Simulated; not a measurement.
# FH₆NOSi (built from SMILES F.N[SiH2]O): search for a transition state

Is there a first-order saddle for this four-centre ligand exchange, which should form Si1–F7, N2–H6 and break Si1–N2, H6–F7, and which two structures does it connect?

Program: an electronic-structure code, Gaussian basis. Level of theory: PBE0-D4, def2-SVP first, then def2-TZVP. These are calculated values, not measurements.

152 further runs of the same task are left out: 152 set aside as unsound or not needed. Runs told in other sessions of the task aren't counted.

## 1. The system as given

The guess: 10 atoms, charge 0, spin multiplicity 1.

Atoms are counted from 1 here; the program's logs count them from 0.

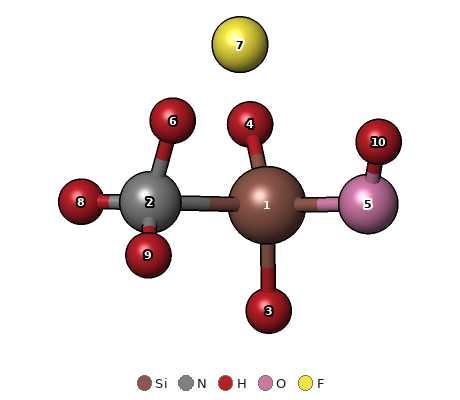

Start geometry, drawn with silicon brown, nitrogen grey, hydrogen red, oxygen pink, fluorine yellow; atoms are numbered from 1 in the order of the file.

Geometry (Å):

```
Si   -0.61240    0.44860   -0.48360
N     0.21110   -1.12870    0.00370
H    -1.01210    0.22780   -1.86960
H    -1.70210    0.59870    0.45460
O     0.50130    1.59340   -0.63260
H     0.53350   -0.65980    1.00710
F     0.51510    0.40810    1.76540
H    -0.39510   -1.92570    0.14110
H     1.00450   -1.40250   -0.56270
H     0.95620    1.84010    0.17680
```

Distances that are to change: Si1–F7 2.52 Å, N2–H6 1.15 Å, Si1–N2 1.84 Å, H6–F7 1.31 Å.

## 2. Relaxing the guess with the reacting distances held

Contents of hold/in.yaml:

```yaml
crystal:
  periodic: [false, false, false]
  atoms:
    - {symbol: Si, position_ang: [-0.612400, 0.448600, -0.483600]}
    - {symbol: N, position_ang: [0.211100, -1.128700, 0.003700]}
    - {symbol: H, position_ang: [-1.012100, 0.227800, -1.869600]}
    - {symbol: H, position_ang: [-1.702100, 0.598700, 0.454600]}
    - {symbol: O, position_ang: [0.501300, 1.593400, -0.632600]}
    - {symbol: H, position_ang: [0.533500, -0.659800, 1.007100]}
    - {symbol: F, position_ang: [0.515100, 0.408100, 1.765400]}
    - {symbol: H, position_ang: [-0.395100, -1.925700, 0.141100]}
    - {symbol: H, position_ang: [1.004500, -1.402500, -0.562700]}
    - {symbol: H, position_ang: [0.956200, 1.840100, 0.176800]}
basis:
  gaussian: {orbitals: def2-SVP}
hamiltonian: {xc: pbe0, dispersion: d4}
relax: {f_tol: 0.04, max_steps: 150, escape_saddle: false, constraints: [{distance: [0, 6]}, {distance: [1, 5]}, {distance: [0, 1]}, {distance: [5, 6]}]}
```

Launch:

```
> dft run in.yaml --threads 4 --pin off --events-out ev --progress --plain --max-ram 9574MiB
```

Further steps of the session: A starting Hessian; Saddle search in the small basis; Saddle search in triple zeta; Vibrations at the point found; Relaxing after a step of 0.30 Å one way along the mode; Relaxing after a step of 0.30 Å the other way along the mode.

Before running it: what results should come out? Wanted: imaginary mode; barrier from the start side; barrier from the end side; energy of the step; pairs that change; zero-point energy at the saddle.

The runs gave:

| quantity | value |
| --- | --- |
| imaginary mode | 444i cm⁻¹ |
| barrier from the start side | 14.0 kcal/mol |
| barrier from the end side | 26.1 kcal/mol |
| energy of the step | -12.2 kcal/mol |
| pairs that change | Si1–F7 formed, N2–H6 formed, Si1–N2 broken, H6–F7 broken |
| zero-point energy at the saddle | 1.932 eV |

What this shows: One imaginary mode, 444i cm⁻¹, makes this a first-order saddle. It joins the planned start and end. At PBE0-D4/def2-TZVP the electronic barrier is 14.0 kcal/mol, about 24 kT at 298 K, and the step runs 12.2 kcal/mol downhill. A step off the saddle overshot and began above it in energy, so the link to its end is likely but not proven. The ends are the nearest minima, not always the lowest complexes.

Cost: 160 of the runs behind this (inputs of 2 to 10 atoms) took 0.3 s to 3.1 min of wall time each (median 3.2 s), on 4 threads of Intel Xeon at 2.5 GHz. Of these: PBE0-D4/def2-SVP (5 runs, 10 atoms), 1.3 to 88 s each; PBE0-D4/def2-TZVP relaxation (4 runs, 2 to 8 atoms), 1.7 to 57 s each; PBE0-D4/def2-TZVP vibrational analysis (7 runs, 2 to 10 atoms), 2.6 s to 3.1 min each; PBE0-D4/def2-TZVP (2 runs, 10 atoms), 61 s to 1.8 min each. This isn't a like-for-like benchmark. The hosts were shared, so the times are rough. The program was a development build.
